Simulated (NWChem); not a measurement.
**Excited-state calculation, with input and output: AlNH$_{3}$Cl (part 1 of 2)**

AlNH$_{3}$Cl, SMILES [NH2][AlH][Cl], computed with TDA (BP86)/def2-SVPD, RKS (NWChem 7.3.0).

The geometry comes from this level: PBE0-D4/def2-TZVP.

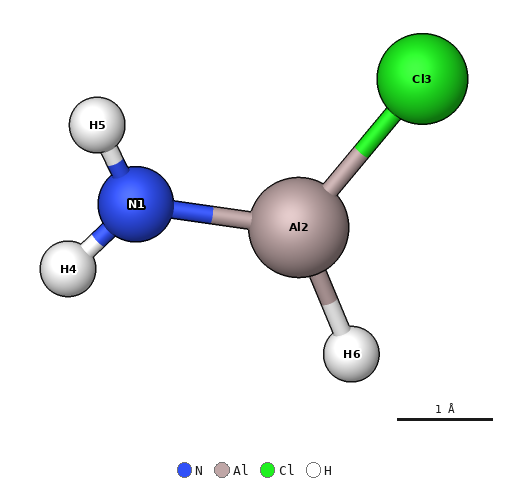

*The structure (ball-and-stick view, seen at a tilt; atoms are numbered from 1 in the order of the input). Sticks mark near contacts.*

Bond lengths as drawn: Al–Cl 2.10 Å, Al–H 1.57 Å, Al–N 1.76 Å and H–N 1.01 Å.

## Results in brief

```tsv
quantity	value
outcome	converged
total energy	−759.103471 hartree
basis functions	95
dipole moment	2.22 D
lowest excitation	5.81 eV
hardware	1 thread of AMD EPYC (Zen 5), 16 GiB of memory available, shared host
wall time	30 s
peak memory	0.12 GiB
```

## Input file
```
start a
title "AlClH3N BP86"
memory stack 880 mb heap 220 mb global 1100 mb
geometry units angstroms noautosym nocenter noautoz
  load a.xyz
end
basis spherical bse
  * library def2-SVPD
end
dft
  xc becke88 perdew86
  grid fine
  convergence energy 1e-08
  iterations 100
  mulliken
  noprint "final vectors analysis"
end
tddft
  cis
  nroots 4
  notriplet
end
task tddft
```

## File a.xyz
```
6
AlClH3N BP86
N     -0.631100     0.250900    -0.718800
Al     0.477600    -0.073800     0.603600
Cl     1.413500    -1.951500     0.645600
H     -1.134300     1.115000    -0.838800
H     -0.852600    -0.395100    -1.458900
H      0.769000     0.990400     1.721000
```

Launch command:
```bash
nwchem a.nw > a.out
```

## Output
```
Northwest Computational Chemistry Package (NWChem) 7.3.0
             --------------------------------------------------------

           Job information
           ---------------

    nwchem branch   = 7.3.0
    use scalapack   = T
    input           = a.nw
    prefix          = a.
    data base       = ./a.db
    status          = startup
    nproc           =        1

           Memory information
           ------------------

    heap     =     28835840 doubles =      220.0 Mbytes
    stack    =    115343357 doubles =      880.0 Mbytes
    global   =    144179200 doubles =     1100.0 Mbytes (distinct from heap & stack)
    total    =    288358397 doubles =     2200.0 Mbytes
    verify   = yes
    hardfail = no

           Directory information
           ---------------------

  0 permanent = .
  0 scratch   = .

                                NWChem Input Module
                                -------------------

                                   AlClH3N BP86
                                   ------------

 Scaling coordinates for geometry "geometry" by  1.889725989
 (inverse scale =  0.529177249)

                             Geometry "geometry" -> ""
                             -------------------------

 Output coordinates in angstroms (scale by  1.889725989 to convert to a.u.)

  No.       Tag          Charge          X              Y              Z
 ---- ---------------- ---------- -------------- -------------- --------------
    1 N                    7.0000    -0.63110000     0.25090000    -0.71880000
    2 Al                  13.0000     0.47760000    -0.07380000     0.60360000
    3 Cl                  17.0000     1.41350000    -1.95150000     0.64560000
    4 H                    1.0000    -1.13430000     1.11500000    -0.83880000
    5 H                    1.0000    -0.85260000    -0.39510000    -1.45890000
    6 H                    1.0000     0.76900000     0.99040000     1.72100000

      Atomic Mass
      -----------

      N                 14.003070
      Al                26.981540
      Cl                34.968850
      H                  1.007825

 Effective nuclear repulsion energy (a.u.)     128.9619221566

            Nuclear Dipole moment (a.u.)
            ----------------------------
        X                 Y               Z
 ---------------- ---------------- ----------------
    46.4923615792   -57.9546835356    24.9702722953

            XYZ format geometry
            -------------------
     6
 geometry
 N                    -0.63110000     0.25090000    -0.71880000
 Al                    0.47760000    -0.07380000     0.60360000
 Cl                    1.41350000    -1.95150000     0.64560000
 H                    -1.13430000     1.11500000    -0.83880000
 H                    -0.85260000    -0.39510000    -1.45890000
 H                     0.76900000     0.99040000     1.72100000

 ==============================================================================
                                internuclear distances
 ------------------------------------------------------------------------------
       center one      |      center two      | atomic units |  angstroms
 ------------------------------------------------------------------------------
    2 Al               |   1 N                |     3.31828  |     1.75596
    3 Cl               |   2 Al               |     3.96547  |     2.09844
    4 H                |   1 N                |     1.90317  |     1.00711
    5 H                |   1 N                |     1.90303  |     1.00704
    6 H                |   2 Al               |     2.96754  |     1.57036
 ------------------------------------------------------------------------------
                         number of included internuclear distances:          5
 ==============================================================================

 ==============================================================================
                                 internuclear angles
 ------------------------------------------------------------------------------
        center 1       |       center 2       |       center 3       |  degrees
 ------------------------------------------------------------------------------
    2 Al               |   1 N                |   4 H                |   124.32
    2 Al               |   1 N                |   5 H                |   125.01
    4 H                |   1 N                |   5 H                |   110.67
    1 N                |   2 Al               |   3 Cl               |   117.53
    1 N                |   2 Al               |   6 H                |   121.85
    3 Cl               |   2 Al               |   6 H                |   120.62
 ------------------------------------------------------------------------------
                            number of included internuclear angles:          6
 ==============================================================================

 Summary of "ao basis" -> "" (spherical)
 ------------------------------------------------------------------------------
       Tag                 Description            Shells   Functions and Types
 ---------------- ------------------------------  ------  ---------------------
 *                         def2-SVPD                  on all atoms

  perdew86 is a nonlocal functional; adding perdew81 local functional.

                                 NWChem DFT Module
                                 -----------------

                                   AlClH3N BP86

                      Basis "ao basis" -> "ao basis" (spherical)
                      -----
  [basis functions not shown]

 Summary of "ao basis" -> "ao basis" (spherical)
 ------------------------------------------------------------------------------
       Tag                 Description            Shells   Functions and Types
 ---------------- ------------------------------  ------  ---------------------
 N                         def2-SVPD                 8       20   4s2p2d
 Al                        def2-SVPD                10       24   5s3p2d
 Cl                        def2-SVPD                11       27   5s4p2d
 H                         def2-SVPD                 4        8   2s2p

 Summary of "ao basis" -> "ao basis" (spherical)
 ------------------------------------------------------------------------------
       Tag                 Description            Shells   Functions and Types
 ---------------- ------------------------------  ------  ---------------------
 N                         def2-SVPD                 8       20   4s2p2d
 Al                        def2-SVPD                10       24   5s3p2d
 Cl                        def2-SVPD                11       27   5s4p2d
 H                         def2-SVPD                 4        8   2s2p

  Caching 1-el integrals
  itol2e modified to match energy
  convergence criterion.
  tol_rho modified to match energy
  convergence criterion.

            General Information
            -------------------
          SCF calculation type: DFT
          Wavefunction type:  closed shell.
          No. of atoms     :     6
          No. of electrons :    40
           Alpha electrons :    20
            Beta electrons :    20
          Charge           :     0
          Spin multiplicity:     1
          Use of symmetry is: off; symmetry adaption is: off
          Maximum number of iterations: 100
          AO basis - number of functions:    95
                     number of shells:    41
          Convergence on energy requested:  1.00D-08
          Convergence on density requested:  1.00D-05
          Convergence on gradient requested:  5.00D-04

              XC Information
              --------------
                    Becke 1988 Exchange Functional  1.000
                Perdew 1981 Correlation Functional  1.000 local
                Perdew 1986 Correlation Functional  1.000 non-local

             Grid Information
             ----------------
          Grid used for XC integration:  fine
          Radial quadrature: Mura-Knowles
          Angular quadrature: Lebedev.
          Tag              B.-S. Rad. Rad. Pts. Rad. Cut. Ang. Pts.
          ---              ---------- --------- --------- ---------
          N                   0.65       70          12.0       590
          Al                  1.25      123          12.0       770
          Cl                  1.00      123          12.0       770
          H                   0.35       60          13.0       590
          Grid pruning is: on
          Number of quadrature shells:   496
          Spatial weights used:  Erf1

          Convergence Information
          -----------------------
          Convergence aids based upon iterative change in
          total energy or number of iterations.
          Levelshifting, if invoked, occurs when the
          HOMO/LUMO gap drops below (HL_TOL):  1.00D-02
          DIIS, if invoked, will attempt to extrapolate
          using up to (NFOCK): 10 stored Fock matrices.

                    Damping( 0%)  Levelshifting(0.5)       DIIS
                  --------------- ------------------- ---------------
          dE  on:    start            ASAP                start
          dE off:    2 iters        100 iters           100 iters

      Screening Tolerance Information
      -------------------------------
          Density screening/tol_rho:  1.00D-11
          AO Gaussian exp screening on grid/accAOfunc:  18
          CD Gaussian exp screening on grid/accCDfunc:  20
          XC Gaussian exp screening on grid/accXCfunc:  20
          Schwarz screening/accCoul:  1.00D-09

      Superposition of Atomic Density Guess
      -------------------------------------

 Sum of atomic energies:        -756.86362547

      Non-variational initial energy
      ------------------------------

 Total energy =    -757.664443
 1-e energy   =   -1302.606648
 2-e energy   =     415.980284
 HOMO         =      -0.371085
 LUMO         =       0.007433

   Time after variat. SCF:      0.2

     ---------------------------------------------
      Total Density - Mulliken Population Analysis
     ---------------------------------------------
```
